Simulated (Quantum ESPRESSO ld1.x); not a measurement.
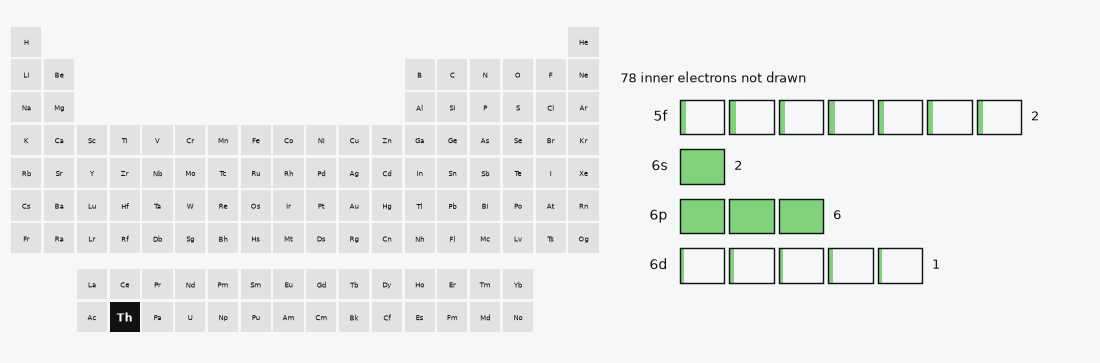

Left, the place of thorium in the periodic table; right, the outer shells as the input fills them: a box for each of the 2l + 1 orbitals, shaded by the share of the shell that is filled, with the electron count at the right.

# Atomic calculation for Th (charge +1.2)

Z = 90.2 with 89 electrons in the configuration [Rn] 5f2 6d1 (open shells shared over both j by 2j + 1). Computed at this level: Dirac Kohn-Sham, PBE, spin-unpolarised, spherical densities, point nucleus (Quantum ESPRESSO ld1.x 7.5).

## The input
```
 &input
    zed=90.2,
    iswitch=1,
    rel=2,
    dft='PBE',
    config='[Rn] 5f2 6d1',
    rel_dist='average',
    lsmall=.true.,
    prefix='ld1',
    max_out_wfc=37,
    file_charge='ld1.rho',
 /
```

## Output
```
     Program LD1 v.7.5 starts

     --------------------------- All-electron run ----------------------------

     dirac relativistic calculation

     atomic number is 90.20
     dft =PBE   lsd =0 sic =0 latt =0  beta=0.20 tr2=1.0E-14
     Exchange-correlation= PBE
                           (   1   4   3   4   0   0   0)
     mesh =2139 r(mesh) =  99.68055 a.u. xmin = -8.00 dx = 0.00800
     1 Ry =  13.60569312 eV, c = 137.03599908

     n l j   nl                  e(Ry)          e(Ha)          e(eV)
     Spin orbit split results
     1 0 0.5 1S 1( 2.00)     -8114.8452     -4057.4226   -110408.0940
     2 0 0.5 2S 1( 2.00)     -1504.2612      -752.1306    -20466.5164
     2 1 0.5 2P 1( 2.00)     -1449.2141      -724.6070    -19717.5623
     2 1 1.5 2P 1( 4.00)     -1193.9699      -596.9849    -16244.7880
     3 0 0.5 3S 1( 2.00)      -377.1487      -188.5744     -5131.3699
     3 1 0.5 3P 1( 2.00)      -352.2273      -176.1137     -4792.2971
     3 1 1.5 3P 1( 4.00)      -293.7267      -146.8634     -3996.3554
     4 0 0.5 4S 1( 2.00)       -94.9017       -47.4508     -1291.2029
     4 1 0.5 4P 1( 2.00)       -83.7584       -41.8792     -1139.5915
     4 1 1.5 4P 1( 4.00)       -68.6661       -34.3331      -934.2504
     3 2 1.5 3D 1( 4.00)      -254.1314      -127.0657     -3457.6340
     3 2 2.5 3D 1( 6.00)      -242.1473      -121.0737     -3294.5821
     5 0 0.5 5S 1( 2.00)       -20.8729       -10.4365      -283.9903
     5 1 0.5 5P 1( 2.00)       -16.6327        -8.3163      -226.2990
     5 1 1.5 5P 1( 4.00)       -13.1745        -6.5873      -179.2488
     4 2 1.5 4D 1( 4.00)       -50.8783       -25.4392      -692.2349
     4 2 2.5 4D 1( 6.00)       -48.0901       -24.0450      -654.2988
     6 0 0.5 6S 1( 2.00)        -3.5183        -1.7591       -47.8689
     5 2 1.5 5D 1( 4.00)        -7.0000        -3.5000       -95.2398
     5 2 2.5 5D 1( 6.00)        -6.4950        -3.2475       -88.3688
     4 3 2.5 4F 1( 6.00)       -24.7537       -12.3768      -336.7907
     4 3 3.5 4F 1( 8.00)       -24.0414       -12.0207      -327.0998
     6 1 0.5 6P 1( 2.00)        -2.3415        -1.1708       -31.8584
     6 1 1.5 6P 1( 4.00)        -1.8063        -0.9032       -24.5761
     5 3 2.5 5F 1( 0.86)        -0.4464        -0.2232        -6.0737
     5 3 3.5 5F 1( 1.14)        -0.4072        -0.2036        -5.5405
     6 2 1.5 6D 1( 0.40)        -0.5780        -0.2890        -7.8635
     6 2 2.5 6D 1( 0.60)        -0.5445        -0.2723        -7.4090
     Averaged results
     1 0     1S 1( 2.00)     -8114.8452     -4057.4226   -110408.0940
     2 0     2S 1( 2.00)     -1504.2612      -752.1306    -20466.5164
     2 1     2P 1( 6.00)     -1279.0513      -639.5256    -17402.3794
     3 0     3S 1( 2.00)      -377.1487      -188.5744     -5131.3699
     3 1     3P 1( 6.00)      -313.2269      -156.6135     -4261.6693
     4 0     4S 1( 2.00)       -94.9017       -47.4508     -1291.2029
     4 1     4P 1( 6.00)       -73.6969       -36.8484     -1002.6974
     3 2     3D 1(10.00)      -246.9410      -123.4705     -3359.8029
     5 0     5S 1( 2.00)       -20.8729       -10.4365      -283.9903
     5 1     5P 1( 6.00)       -14.3273        -7.1636      -194.9322
     4 2     4D 1(10.00)       -49.2054       -24.6027      -669.4732
     6 0     6S 1( 2.00)        -3.5183        -1.7591       -47.8689
     5 2     5D 1(10.00)        -6.6970        -3.3485       -91.1172
     4 3     4F 1(14.00)       -24.3467       -12.1733      -331.2531
     6 1     6P 1( 6.00)        -1.9847        -0.9924       -27.0035
     5 3     5F 1( 2.00)        -0.4240        -0.2120        -5.7690
     6 2     6D 1( 1.00)        -0.5579        -0.2790        -7.5908

     final scf error:  5.5E-15 reached in  31 iterations

     Etot =  -53376.030881 Ry,  -26688.015441 Ha, -726217.896291 eV

     Ekin =   64819.083597 Ry,   32409.541799 Ha,  881908.559935 eV
     Encl = -137237.672113 Ry,  -68618.836056 Ha,-1867213.651681 eV
     Eh   =   19965.837217 Ry,    9982.918608 Ha,  271649.054112 eV
     Exc  =    -923.279582 Ry,    -461.639791 Ha,  -12561.858657 eV

     normalization and overlap integrals

     s(1S/1S) =  1.000000  <r> =   0.0140  <r2> =    0.0003  r(max) =   0.0084
     s(1S/2S) = -0.000000
     s(1S/3S) = -0.000000
     s(1S/4S) =  0.000000
     s(1S/5S) =  0.000000
     s(1S/6S) =  0.000000
     s(2S/2S) =  1.000000  <r> =   0.0582  <r2> =    0.0041  r(max) =   0.0499
     s(2S/3S) =  0.000000
     s(2S/4S) = -0.000000
     s(2S/5S) =  0.000000
     s(2S/6S) =  0.000000
     s(2P/2P) =  1.000000  <r> =   0.0473  <r2> =    0.0028  r(max) =   0.0365
     s(2P/3P) =  0.000000
     s(2P/4P) =  0.000000
     s(2P/5P) =  0.000000
     s(2P/6P) =  0.000000
     s(2P/2P) =  1.000000  <r> =   0.0573  <r2> =    0.0040  r(max) =   0.0446
     s(2P/3P) =  0.000000
     s(2P/4P) =  0.000000
     s(2P/5P) =  0.000000
     s(2P/6P) =  0.000000
     s(3S/3S) =  1.000000  <r> =   0.1515  <r2> =    0.0264  r(max) =   0.1411
     s(3S/4S) =  0.000000
     s(3S/5S) =  0.000000
     s(3S/6S) =  0.000000
     s(3P/3P) =  1.000000  <r> =   0.1425  <r2> =    0.0238  r(max) =   0.1313
     s(3P/4P) =  0.000000
     s(3P/5P) =  0.000000
     s(3P/6P) =  0.000000
     s(3P/3P) =  1.000000  <r> =   0.1605  <r2> =    0.0300  r(max) =   0.1481
     s(3P/4P) =  0.000000
     s(3P/5P) =  0.000000
     s(3P/6P) =  0.000000
     s(4S/4S) =  1.000000  <r> =   0.3303  <r2> =    0.1233  r(max) =   0.3141
     s(4S/5S) =  0.000000
     s(4S/6S) =  0.000000
     s(4P/4P) =  1.000000  <r> =   0.3291  <r2> =    0.1234  r(max) =   0.3116
     s(4P/5P) =  0.000000
     s(4P/6P) =  0.000000
     s(4P/4P) =  1.000000  <r> =   0.3652  <r2> =    0.1515  r(max) =   0.3458
     s(4P/5P) =  0.000000
     s(4P/6P) =  0.000000
     s(3D/3D) =  1.000000  <r> =   0.1386  <r2> =    0.0225  r(max) =   0.1146
     s(3D/4D) =  0.000000
     s(3D/5D) =  0.000000
     s(3D/6D) =  0.000000
     s(3D/3D) =  1.000000  <r> =   0.1439  <r2> =    0.0242  r(max) =   0.1184
     s(3D/4D) =  0.000000
     s(3D/5D) =  0.000000
     s(3D/6D) =  0.000000
     s(5S/5S) =  1.000000  <r> =   0.6953  <r2> =    0.5405  r(max) =   0.6557
     s(5S/6S) =  0.000000
     s(5P/5P) =  1.000000  <r> =   0.7260  <r2> =    0.5920  r(max) =   0.6770
     s(5P/6P) =  0.000000
     s(5P/5P) =  1.000000  <r> =   0.8058  <r2> =    0.7289  r(max) =   0.7512
     s(5P/6P) =  0.000000
     s(4D/4D) =  1.000000  <r> =   0.3630  <r2> =    0.1519  r(max) =   0.3322
     s(4D/5D) =  0.000000
     s(4D/6D) =  0.000000
     s(4D/4D) =  1.000000  <r> =   0.3740  <r2> =    0.1610  r(max) =   0.3430
     s(4D/5D) = -0.000000
     s(4D/6D) = -0.000000
     s(6S/6S) =  1.000000  <r> =   1.5593  <r2> =    2.7179  r(max) =   1.4247
     s(5D/5D) =  1.000000  <r> =   0.9134  <r2> =    0.9488  r(max) =   0.8203
     s(5D/6D) =  0.000000
     s(5D/5D) =  1.000000  <r> =   0.9426  <r2> =    1.0106  r(max) =   0.8403
     s(5D/6D) = -0.000000
     s(4F/4F) =  1.000000  <r> =   0.3661  <r2> =    0.1575  r(max) =   0.2923
     s(4F/5F) =  0.000000
     s(4F/4F) =  1.000000  <r> =   0.3716  <r2> =    0.1621  r(max) =   0.2970
     s(4F/5F) = -0.000000
     s(6P/6P) =  1.000000  <r> =   1.7596  <r2> =    3.4833  r(max) =   1.5683
     s(6P/6P) =  1.000000  <r> =   2.0027  <r2> =    4.5176  r(max) =   1.7682
     s(5F/5F) =  1.000000  <r> =   1.8153  <r2> =    4.3461  r(max) =   1.1665
     s(5F/5F) =  1.000000  <r> =   1.9070  <r2> =    4.8553  r(max) =   1.1948
     s(6D/6D) =  1.000000  <r> =   3.1378  <r2> =   11.4623  r(max) =   2.4942
     s(6D/6D) =  1.000000  <r> =   3.2833  <r2> =   12.5470  r(max) =   2.5960

     ------------------------ End of All-electron run ------------------------
```

## Slater integrals of the outer shells (hartree)

```tsv
integral	value
F0(5f7/2,5f7/2)	0.4931
F2(5f7/2,5f7/2)	0.2286
F4(5f7/2,5f7/2)	0.1442
F6(5f7/2,5f7/2)	0.1041
F0(5f7/2,5f5/2)	0.5041
F2(5f7/2,5f5/2)	0.2346
F4(5f7/2,5f5/2)	0.1482
F6(5f7/2,5f5/2)	0.1071
G0(5f7/2,5f5/2)	0.5031
G2(5f7/2,5f5/2)	0.2344
G4(5f7/2,5f5/2)	0.1481
G6(5f7/2,5f5/2)	0.1070
F0(5f7/2,6d5/2)	0.3295
F2(5f7/2,6d5/2)	0.1220
```

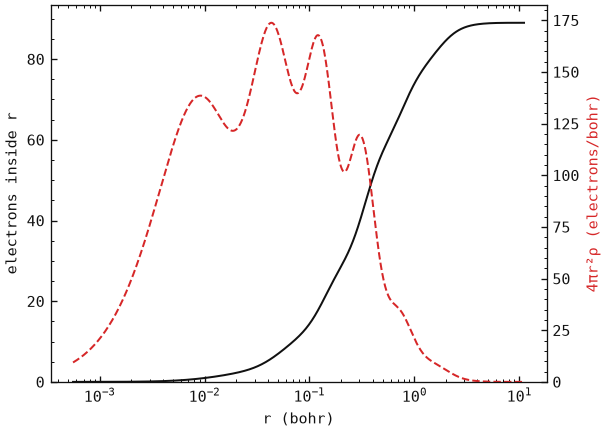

The number of electrons inside radius r (solid) and the radial density 4πr²ρ (dashed). The count levels off at 89 electrons. Half of them lie within 0.342 bohr, 90 % within 1.43 bohr and 99 % within 3.23 bohr. The radial density has minima at 0.0186, 0.0762 and 0.216 bohr, where the count stands at 2.1, 10.9 and 30.2; these part the shells that the density resolves.

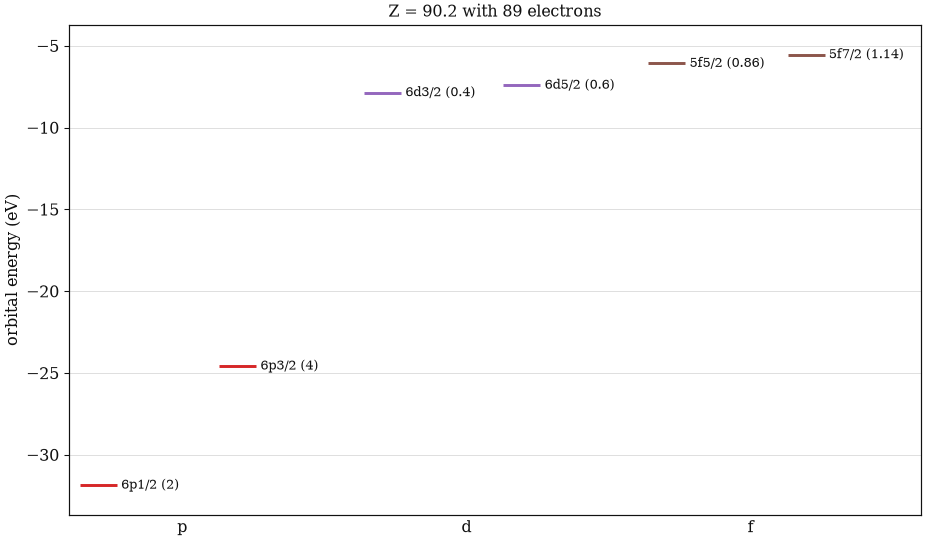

The outer levels are drawn by angular momentum (occupations in brackets, the lower j at the left of each column). The highest occupied level is 5f7/2 at −5.54 eV. The highest 4 occupied levels, from the top down, are 5f7/2 (−5.54 eV), 5f5/2 (−6.07 eV), 6d5/2 (−7.41 eV), 6d3/2 (−7.86 eV). Spin-orbit splittings: 5f 0.533 eV, 6d 0.455 eV, 6p 7.28 eV.

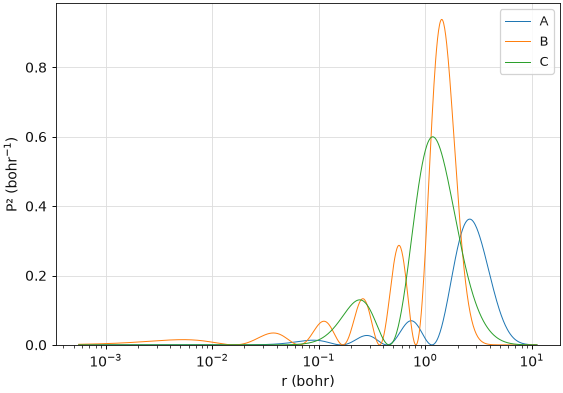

The radial probability densities P² (large components) of 5f5/2, 6d5/2 and 6s. A is 6d5/2; B is 6s; C is 5f5/2. 6s: outer maximum at 1.42 bohr, ⟨r⟩ = 1.56 bohr, 5 nodes, eigenvalue −47.9 eV; 5f5/2: outer maximum at 1.17 bohr, ⟨r⟩ = 1.82 bohr, 1 node, eigenvalue −6.07 eV; 6d5/2: outer maximum at 2.60 bohr, ⟨r⟩ = 3.28 bohr, 3 nodes, eigenvalue −7.41 eV.

## Key numbers

- outcome: converged
- total energy: −26688.0154 hartree
- kinetic energy: 32409.5418 hartree
- electron–nucleus energy: −68618.8361 hartree
- Hartree energy: 9982.9186 hartree
- exchange–correlation energy: −461.639791 hartree
- radius at density 0.001 e/bohr³: 4.43 bohr
- SCF iterations: 31
- hardware: 1 CPU thread, shared host
- wall time: 2.1 s
